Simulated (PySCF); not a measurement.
**Atomic calculation, with input and output: Cm³⁺**

System: Cm³⁺, configuration 1s2 2s2 2p6 3s2 3p6 3d10 4s2 4p6 4d10 4f14 5s2 5p6 5d10 5f7 6s2 6p6, multiplicity 8.
Method: unrestricted MN15, ANO-RCC-VTZP, spin-free X2C-1e, Gaussian nucleus (PySCF).

Input file:
```python
from pyscf import gto, scf, dft, mp, cc
import basis_set_exchange as bse
mol = gto.M(atom="Cm 0 0 0", charge=3, spin=7, symmetry="D2h",
            basis=gto.basis.parse(bse.get_basis("ANO-RCC-VTZP", elements=["Cm"], fmt="nwchem")),
            nucmod="G")
mf = dft.UKS(mol, xc="MN15").sfx2c1e()
mf.irrep_nelec = {'Ag': (12, 12), 'B1g': (3, 3), 'B2g': (3, 3), 'B3g': (3, 3), 'Au': (2, 1), 'B1u': (9, 7), 'B2u': (9, 7), 'B3u': (9, 7)}
mf.kernel()
```

The script is an equivalent of what the driver set up; the driver started from orbitals of its own, so the log can be shorter than this script's would be, and it computed the properties (radii, ⟨L²⟩, response) afterwards. It held the occupations shell by shell, which the script's counts by irreducible representation don't always enforce.

Hardware: 1 CPU thread, shared host.

Log (extracts):
```
damping factor = 0
level_shift factor = 0
DIIS = <class 'pyscf.scf.diis.CDIIS'>
diis_start_cycle = 1
diis_space = 10
diis_damp = 0
SCF conv_tol = 1e-09
SCF conv_tol_grad = None
number electrons alpha = 50  beta = 43
XC functionals = MN15
    H. S. Yu, X. He, S. L. Li, and D. G. Truhlar.,  Chem. Sci. 7, 5032-5051 (2016)
    H. S. Yu, X. He, S. L. Li, and D. G. Truhlar.,  Chem. Sci. 7, 5032-5051 (2016)
cycle= 1 E= -31253.140707623  delta_E= -0.0557  |g|= 0.213  |ddm|= 0.135
cycle= 2 E= -31253.1411386794  delta_E= -0.000431  |g|= 0.158  |ddm|= 0.0508
cycle= 3 E= -31253.1435265434  delta_E= -0.00239  |g|= 0.0291  |ddm|= 0.0367
cycle= 4 E= -31253.1436417696  delta_E= -0.000115  |g|= 0.000689  |ddm|= 0.00695
cycle= 5 E= -31253.1436420589  delta_E= -2.89e-07  |g|= 0.000106  |ddm|= 0.000652
cycle= 6 E= -31253.1436420613  delta_E= -2.43e-09  |g|= 1e-05  |ddm|= 4.44e-05
cycle= 7 E= -31253.1436420614  delta_E= -4.37e-11  |g|= 1.71e-07  |ddm|= 3.82e-06
converged SCF energy = -31253.1436420614  <S^2> = 15.751795  2S+1 = 8.0004488
```

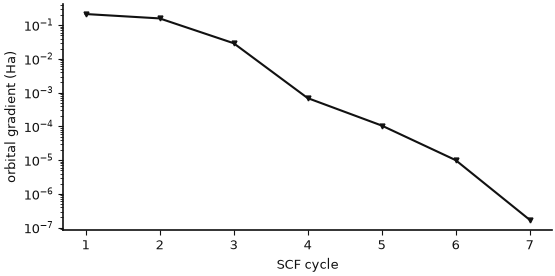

Convergence: orbital gradient against the SCF cycle. The residual falls at every step. It goes from 0.21 to 1.7×10⁻⁷ in 7 steps.

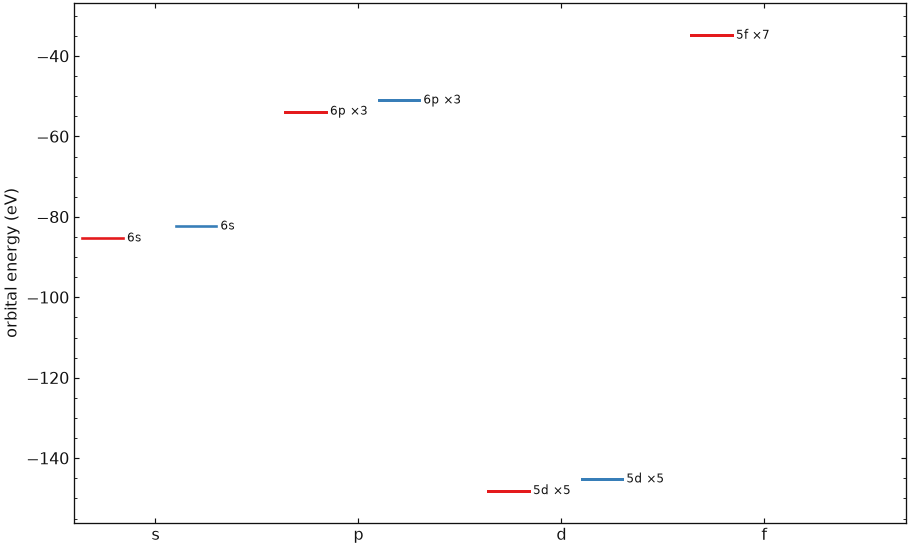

Orbital energies of the mean field, from the top down to −148.1 eV, by angular momentum, α spin at the left of each column and β at the right; ×n counts the orbitals under one label. The highest filled orbital is 5f α at −34.8 eV, the lowest empty one f β at −24.3 eV.

Results in brief:

```tsv
quantity	value
outcome	converged
total energy	−31253.1436 hartree
⟨S²⟩	15.752
SCF iterations	7
CPU time	16 s (integrals apart)
```
